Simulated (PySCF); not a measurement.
# NMR shielding calculation, with input and output: C4H11N

- system: C4H11N (diethylamine)
- method: GIAO CAM-B3LYP/pcSseg-1 NMR shielding, non-relativistic, gas phase (PySCF 2.14.0)

The geometry comes from this level: PBE0-D3(BJ)/def2-SVP. Figures and captions count atoms from 1; the log counts them from 0 in places.

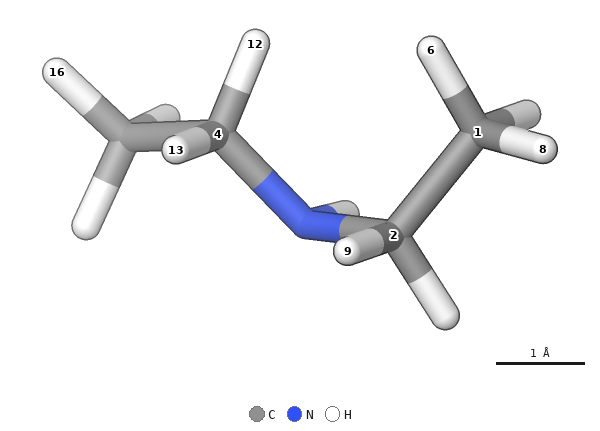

Figure 1. The structure as given in the input (stick view, seen at a tilt; atoms are numbered from 1 in the order of the input).

**Input file**
```
{"job": {"xc": "CAM-B3LYP", "basis": "pcSseg-1", "kind": "nmr", "pop": true}, "charge": 0, "multiplicity": 1}
C     -2.157140    -0.662389    -0.324282
C     -1.305954     0.569435    -0.622855
N      0.123169     0.364623    -0.702686
C      0.780056    -0.030268     0.522590
C      2.282925    -0.110259     0.333608
H     -1.915137    -1.103110     0.655133
H     -2.004163    -1.442150    -1.088720
H     -3.229108    -0.410128    -0.317145
H     -1.491886     1.338487     0.147844
H     -1.638804     1.017945    -1.574629
H      0.345665    -0.294303    -1.446595
H      0.415684    -0.995627     0.939748
H      0.545637     0.730508     1.288685
H      2.674278     0.846523    -0.042819
H      2.549478    -0.891937    -0.396902
H      2.791881    -0.354769     1.277887
```

The first line tells a small driver script what to run in PySCF; the rest is the geometry in Å.

Launch command:
```bash
OMP_NUM_THREADS=1 python <driver script> task.json out
```

**What the program printed**
```
coarse grid: 12232 points
cycle   1  E = -213.5726597024  dE =  3.736e-01  |g| = 3.398e-01  |ddm| = 3.207e+00
cycle   2  E = -213.5834197833  dE = -1.076e-02  |g| = 2.922e-01  |ddm| = 5.311e-01
cycle   3  E = -213.6018979209  dE = -1.848e-02  |g| = 4.104e-02  |ddm| = 2.518e-01
cycle   4  E = -213.6021737644  dE = -2.758e-04  |g| = 1.822e-02  |ddm| = 3.630e-02
cycle   5  E = -213.6022431784  dE = -6.941e-05  |g| = 3.874e-03  |ddm| = 1.557e-02
cycle   6  E = -213.6022466074  dE = -3.429e-06  |g| = 4.448e-04  |ddm| = 3.672e-03
final grid: 114920 points
cycle   7  E = -213.6435453937  dE = -2.560e-05  |g| = 4.178e-03  |ddm| = 1.347e-02
cycle   8  E = -213.6435463387  dE = -9.450e-07  |g| = 3.770e-03  |ddm| = 6.495e-03
cycle   9  E = -213.6435498197  dE = -3.481e-06  |g| = 1.835e-04  |ddm| = 2.955e-03
cycle  10  E = -213.6435498232  dE = -3.463e-09  |g| = 1.489e-04  |ddm| = 2.688e-04
cycle  11  E = -213.6435498276  dE = -4.409e-09  |g| = 1.649e-05  |ddm| = 1.126e-04
cycle  12  E = -213.6435498277  dE = -6.168e-11  |g| = 3.522e-06  |ddm| = 2.259e-05
```

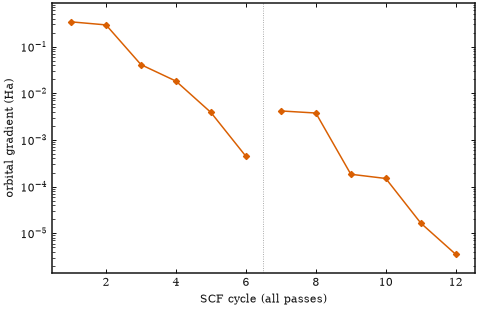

Figure 2. Convergence of the self-consistent field: orbital gradient against the SCF cycle. The dotted line marks the change from a coarse to the final integration grid. The first 6 cycles use a coarse grid, the final grid takes over at cycle 7, and the field converges after 12 cycles in all.

```
converged SCF energy = -213.6435498277

GIAO shielding tensors (ppm)
atom      isotropic    diamagn.    paramagn.     s11        s22        s33       span
  0 C      166.528     247.336     -80.808    143.805    172.575    183.205     39.400
  1 C      136.238     241.778    -105.540    114.217    128.580    165.916     51.699
  2 N      201.820     321.188    -119.368    161.529    203.322    240.610     79.081
  3 C      138.582     245.586    -107.004    120.235    130.540    164.970     44.735
  4 C      164.103     244.507     -80.404    149.411    159.525    183.374     33.963
  5 H       29.651      30.803      -1.152     25.099     29.640     34.213      9.114
  6 H       30.821      29.986       0.835     27.378     28.756     36.328      8.950
  7 H       30.500      27.978       2.522     26.528     27.749     37.224     10.697
  8 H       28.829      30.422      -1.593     23.872     28.868     33.747      9.875
  9 H       28.404      29.233      -0.829     22.434     28.355     34.422     11.988
 10 H       32.049      35.364      -3.315     23.906     33.090     39.151     15.245
 11 H       28.359      32.330      -3.972     22.746     29.449     32.881     10.136
 12 H       29.325      31.686      -2.361     25.061     28.798     34.116      9.055
 13 H       29.955      28.645       1.310     26.288     27.915     35.661      9.373
 14 H       30.453      29.510       0.943     26.571     28.881     35.906      9.334
 15 H       30.170      27.963       2.207     26.126     27.484     36.900     10.774
```

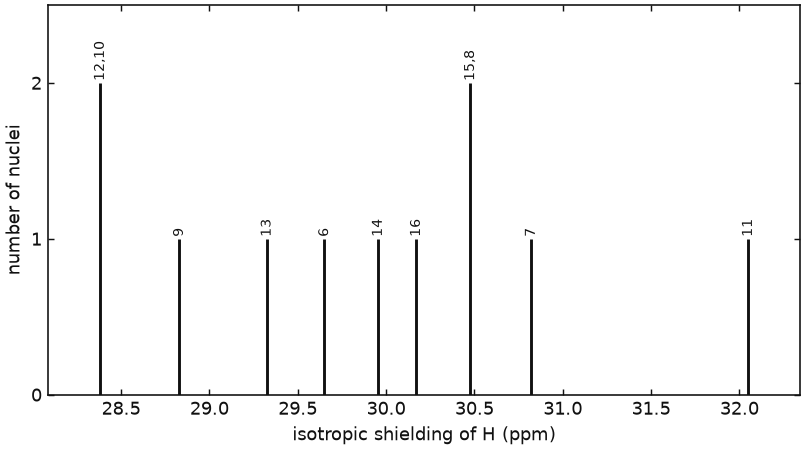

Figure 3. Isotropic shieldings of the hydrogen nuclei in this fixed geometry, labelled by atom number; shielding grows to the right, so chemical shift grows to the left. The least shielded is H12 (28.4 ppm), the most shielded H11 (32.0 ppm).

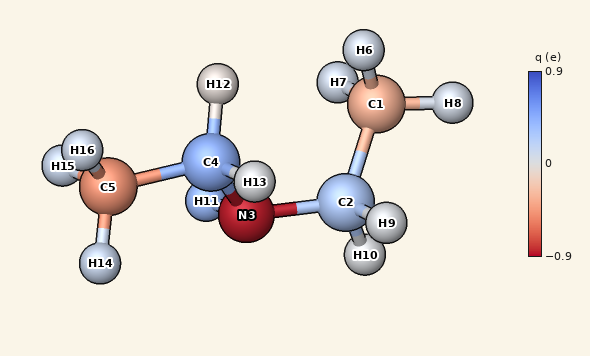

Figure 4. ESP-fitted charges, as the colour of each atom (ball-and-stick view, seen at a tilt; atoms are numbered from 1 in the order of the input). By element: C −0.46 to +0.42, N −0.85 and H −0.04 to +0.37 e.

**Summary**

- outcome: converged
- total energy: −213.643550 hartree
- HOMO: −7.60 eV
- LUMO: 2.33 eV
- dipole moment: 0.95 D
- isotropic shielding, C: 136.2 to 166.5 ppm
- isotropic shielding, N: 201.8 ppm
- isotropic shielding, H: 28.4 to 32.0 ppm
- hardware: 1 CPU thread, shared host
- wall time: 25 s
- peak memory: 0.73 GiB

Hardware used: one thread of Arm Neoverse N1. The machine was shared with other jobs.
